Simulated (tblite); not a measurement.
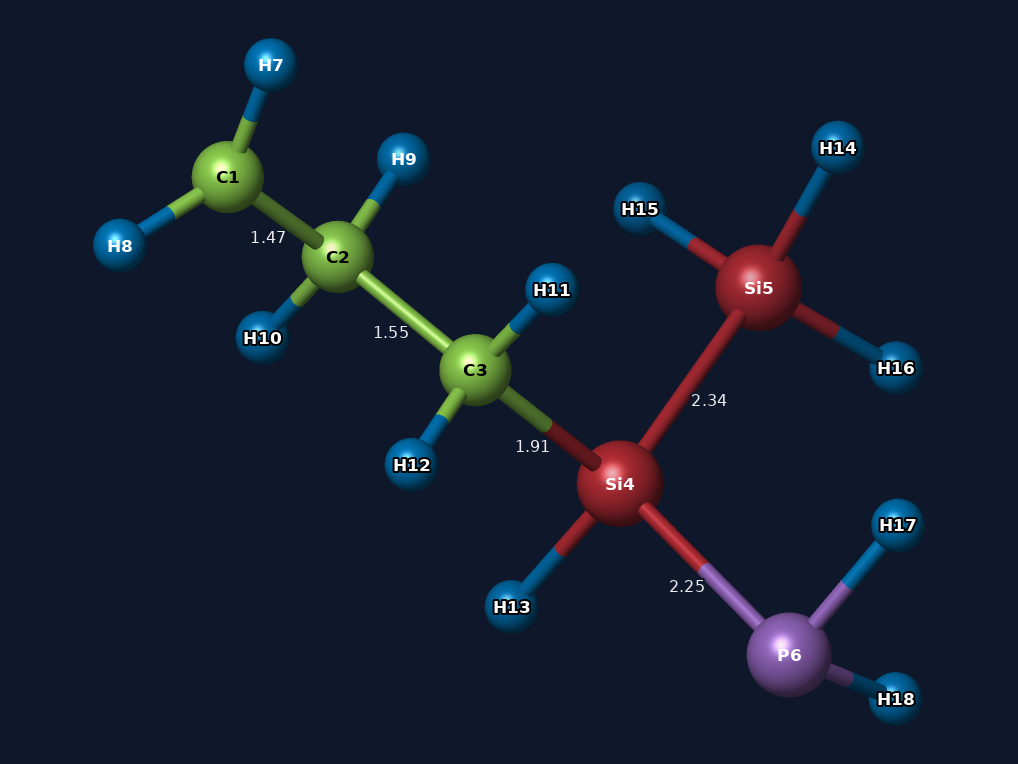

The numbers beside the sticks are distances in Å. Sticks don't show bond order. The species is neutral and a spin doublet. The geometry was computed by an optimisation with GFN2-xTB. A GFN2-xTB frequency run at this geometry shows a minimum.

Which of the marked bonds are single, double, triple or aromatic?

C1–C2 single; C2–C3 single; C3–Si4 single; Si4–Si5 single; Si4–P6 single. This is one Lewis structure.

Give the structure as SMILES.

[CH2]CC[Si@@H]([SiH3])P

Run time: the GFN2-xTB harmonic vibrations run behind this (18 atoms in its input) took 0.62 s (wall time) on one thread of Arm Neoverse V2, with a peak memory of 0.18 GiB. The host was shared with other jobs.
